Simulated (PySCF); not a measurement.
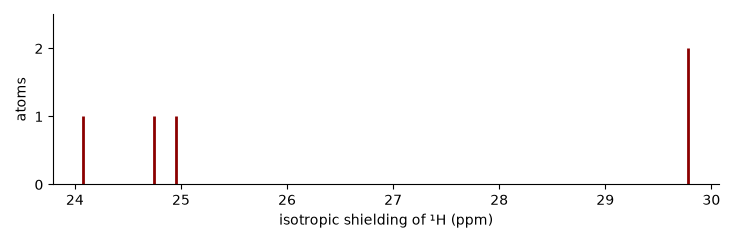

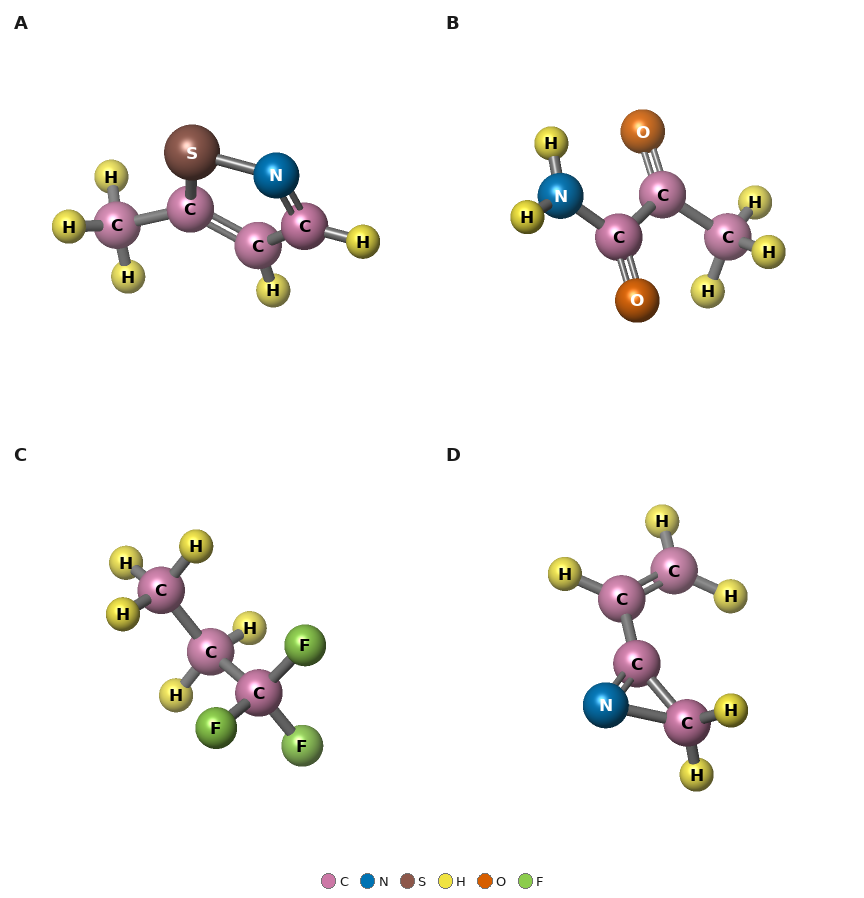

The sticks are computed shieldings of one of the molecules, for one fixed geometry (PBE0-D3(BJ)/def2-SVP) with near-equal lines merged to their mean. Low shielding means a high chemical shift. Method: GIAO PBE0/pcSseg-1 NMR shielding, non-relativistic, gas phase (PySCF 2.14.0).

Question: Match the spectrum to a structure.

Answer: D, `C=CC1=NC1`. Its 5 H atoms give lines at 24.08, 24.74, 24.96, 29.78 (2 atoms) ppm.

Time and hardware: 4 timed runs behind this (PBE0/pcSseg-1 NMR shielding; inputs of 10 to 11 atoms) took 5.2 to 21 s of wall time each, on one thread (processor not recorded).
